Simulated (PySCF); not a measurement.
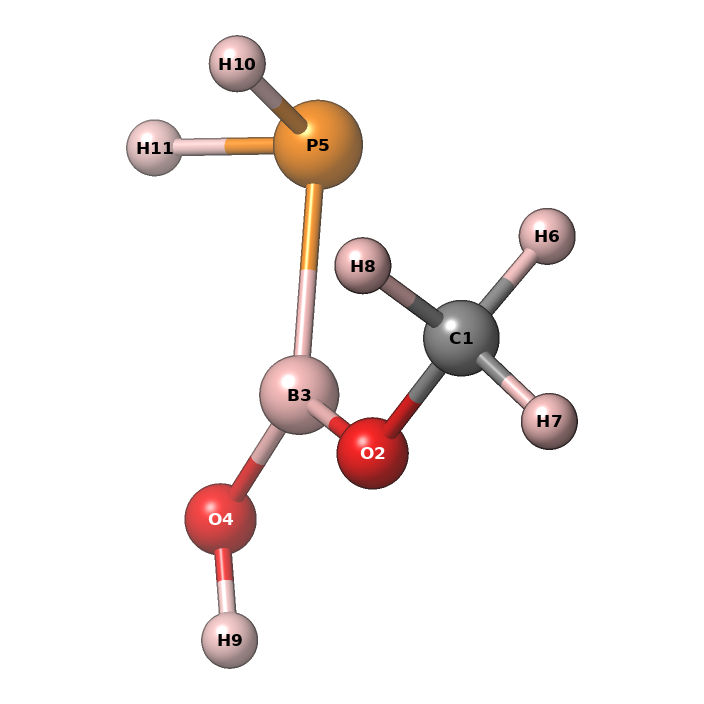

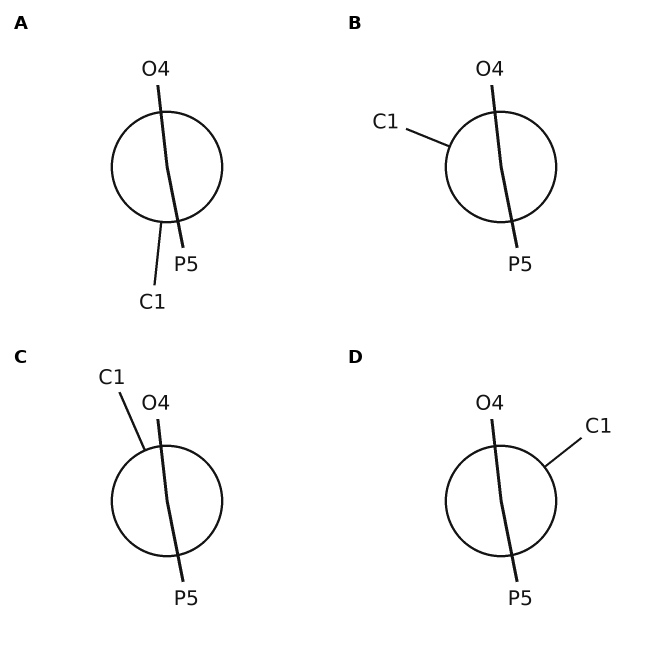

Depth is shown by fading: the farther an atom, the more it takes the colour of the background. Bonds that would overlap in a projection are set slightly apart. The computed structure is the end point of a PBE0-D3(BJ)/def2-SVP optimisation. No frequency run is at hand to confirm it as a minimum.

Which Newman projection shows the view along B3–O2, with B3 in front?

A. The torsion angle P5–B3–O2–C1 is 3°, synperiplanar (eclipsed).

Time and hardware: the PBE0-D3(BJ)/def2-SVP geometry optimisation behind this (11 atoms in its input) took 41 s of wall time on one thread (processor not recorded).
